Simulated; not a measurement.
## Atomic calculation, with input and output: Ne (charge +4.25)

- system: Ne with charge +4.25 in the configuration [He] 2s2 2p1.75 (2p: 1.5 up, 0.25 down).
- method: scalar-relativistic Kohn-Sham, SCAN, spin-polarised, spherical densities, finite nucleus (the in-house radial solver)

**Input file**
```
Z 10
configuration [He] 2s2 2p1.5 2p0.25
relativity scalar-relativistic
functional scan,scan
spin polarised
nucleus finite rms 3.0055 fm
c 137.035999084
```

Energies in input and log are in hartree, lengths in bohr (the nuclear radius in fm).

Hardware: 1 CPU thread, shared host.

**Output**
```
1s      1   1.0000         -35.68291703
2s      1   1.0000          -5.23513529
2p      1   1.5000          -4.38911162
1s      2   1.0000         -35.59401892
2s      2   1.0000          -5.02930247
2p      2   0.2500          -4.15906379
Etot -119.67938463191587
Ekin 119.79488729054067
Encl -263.9418497708272
Eh 33.79560525423082
Exc -9.328027405860134
err 8.493237516687564e-07
it 27
```

**Slater integrals of the outer shells (hartree)**

```tsv
integral	value
F0(2p,2p)	1.3179
F2(2p,2p)	0.6202
F0(2p,2s)	1.2498
G1(2p,2s)	0.7468
F0(2p,1s)	1.8205
G1(2p,1s)	0.2611
F0(2s,2s)	1.2047
F0(2s,1s)	1.6911
G0(2s,1s)	0.1464
F0(1s,1s)	5.9785
```

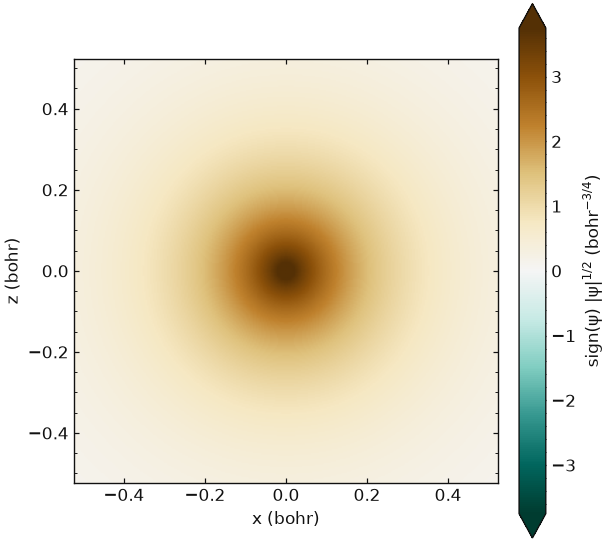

Fig. 1: The 1s orbital of down spin. The radial function comes from the spherical calculation and is multiplied by a real spherical harmonic; the overall sign is chosen so that the largest lobe of P(r) is positive; at the scalar-relativistic level it is the large component. In the xz plane through the nucleus, the colour gives the signed square root of ψ. It has no angular node and no radial node. The maximum of P² lies at 0.103 bohr, ⟨r⟩ = 0.157 bohr, 90 % of the charge lies within 0.280 bohr, and the eigenvalue is −968.6 eV, with 1 electron in the shell for this spin.

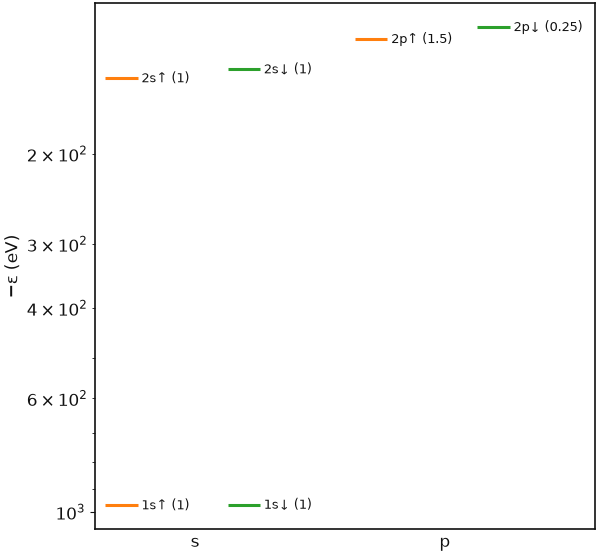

Fig. 2: All occupied levels, on a logarithmic scale of binding energy, are drawn (occupations in brackets, up spins at the left of each column and down spins at the right). The highest occupied level is 2p down at −113.2 eV. The highest 4 occupied levels, from the top down, are 2p down (−113.2 eV), 2p up (−119.4 eV), 2s down (−136.9 eV), 2s up (−142.5 eV). The largest exchange splitting (down less up) among the shells drawn in both spins is that of 2p, 6.26 eV.

**Results in brief**

| quantity | value |
| --- | --- |
| outcome | converged |
| total energy | −119.679385 hartree |
| kinetic energy | 119.794887 hartree |
| electron–nucleus energy | −263.941850 hartree |
| Hartree energy | 33.795605 hartree |
| exchange–correlation energy | −9.328027 hartree |
| radius at density 0.001 e/bohr³ | 1.96 bohr |
| SCF iterations | 27 |

Run time: the run behind this took 0.11 s of wall time on one thread (processor not recorded).
